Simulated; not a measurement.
## Electronic structure of CH4ClGa···HF in real space

Input

```
crystal:
  periodic: [false, false, false]
  atoms:
    - {symbol: Ga, position_ang: [-0.069706, -0.044254, -0.808084]}
    - {symbol: F, position_ang: [0.463635, 2.039223, -0.069805]}
    - {symbol: C, position_ang: [0.356944, -1.129556, 0.752744]}
    - {symbol: Cl, position_ang: [-2.078526, 0.933745, -0.669781]}
    - {symbol: H, position_ang: [-0.473553, 2.191480, -0.119531]}
    - {symbol: H, position_ang: [0.504766, 0.048064, -2.249953]}
    - {symbol: H, position_ang: [1.433412, -1.284596, 0.841875]}
    - {symbol: H, position_ang: [-0.013754, -0.647083, 1.657597]}
    - {symbol: H, position_ang: [-0.123320, -2.107023, 0.664837]}
basis:
  gaussian: {orbitals: def2-TZVPP}
hamiltonian: {xc: pbe0, dispersion: d4}
output: {orbitals: {seedname: orbitals}}
```

Launched as:

```sh
dft run in.yaml --threads 4 --pin off --events-out ev --progress --plain --max-ram 9574MiB
```

The product side of a reaction path; geometry: PBE0-D4/def2-TZVP.

Theory: RKS PBE0-D4/def2-TZVPP.

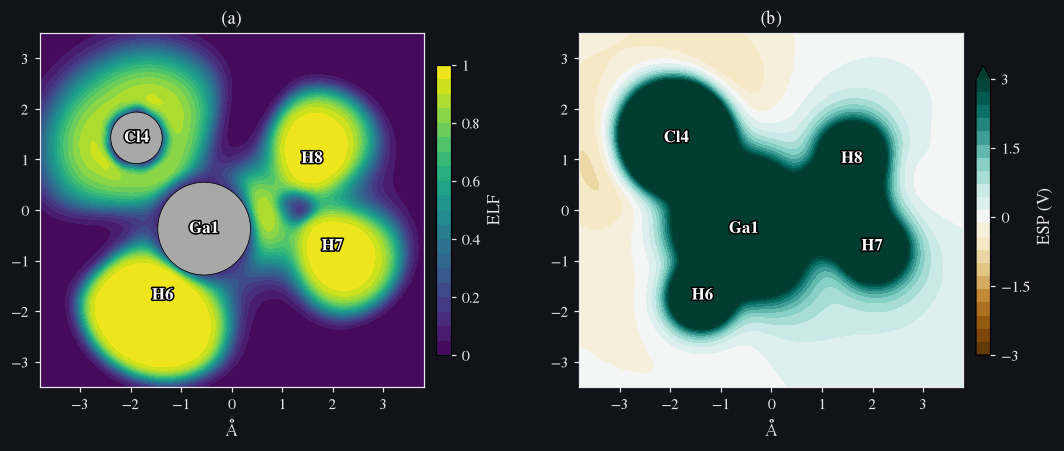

Figure 1. (a) ELF; (b) molecular electrostatic potential on the plane of atoms Cl4, Ga1 and H6. Grey discs cover the atomic cores in the ELF map.

### What does the map show?

The plane passes through Ga, Cl and H nuclei.
Ga–Cl (2.24 Å): the ELF peaks at about 0.85 in the valence shell of Cl, 0.9 Å from its nucleus, and is about 0.55 at the midpoint.
Ga–H (1.55 Å): the ELF climbs to about 1 towards the hydrogen.
The ELF also peaks beside Cl4, away from the bonds: lone-pair regions.
Outside the dense part of the complex the potential is most negative (−0.7 V) near Cl4.

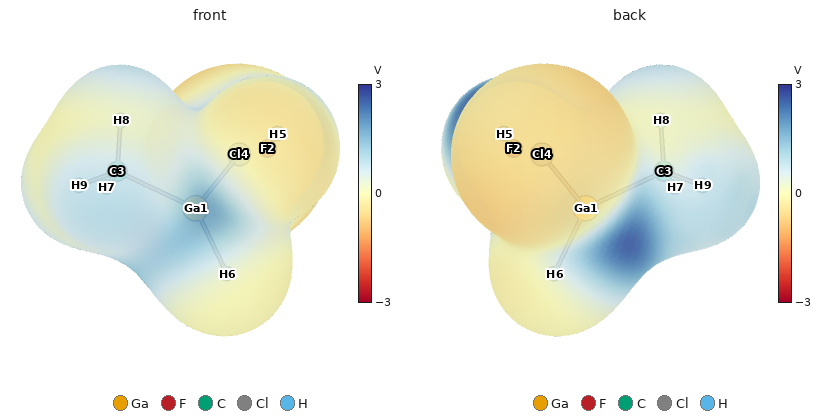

Figure 2. The molecular electrostatic potential painted on the density surface at 0.002 e/bohr³, seen from the front and from behind; the colour scale runs from red (negative) to blue (positive).

### Where is the surface potential most negative and most positive?

The most negative region (about −0.7 V, or −16 kcal/mol for a unit charge) lies over Cl4, the most positive (about +2.5 V, or +58 kcal/mol for a unit charge) over Ga1.

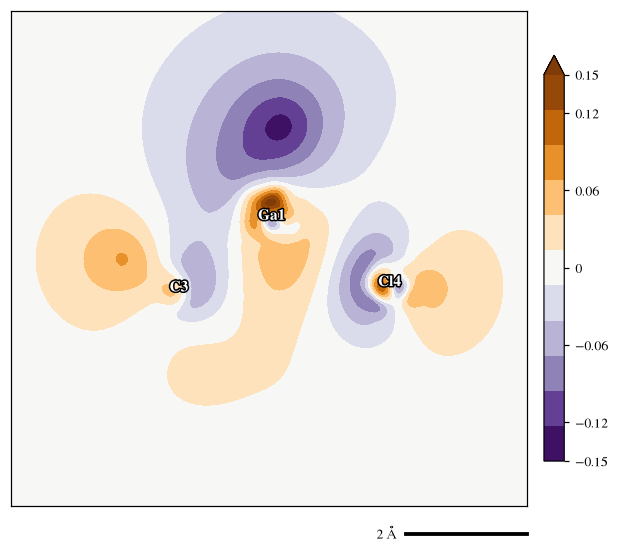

Figure 3. The LUMO on the plane of atoms C3, Ga1 and Cl4 (values in Å⁻³ᐟ²; the overall sign is arbitrary).

### Describe this orbital and give its energy.

Its weight (Hirshfeld) is mainly on Ga1 (about 65 %), Cl4 (about 10 %), H6 (about 5 %) and F2 (about 5 %). Its energy is −0.46 eV.

The PBE0-D4/def2-TZVPP run behind this (9 atoms in its input) needed 2.3 s of wall time on 4 threads of Arm Neoverse V2. The host was shared, so the time is rough. The program was a development build.
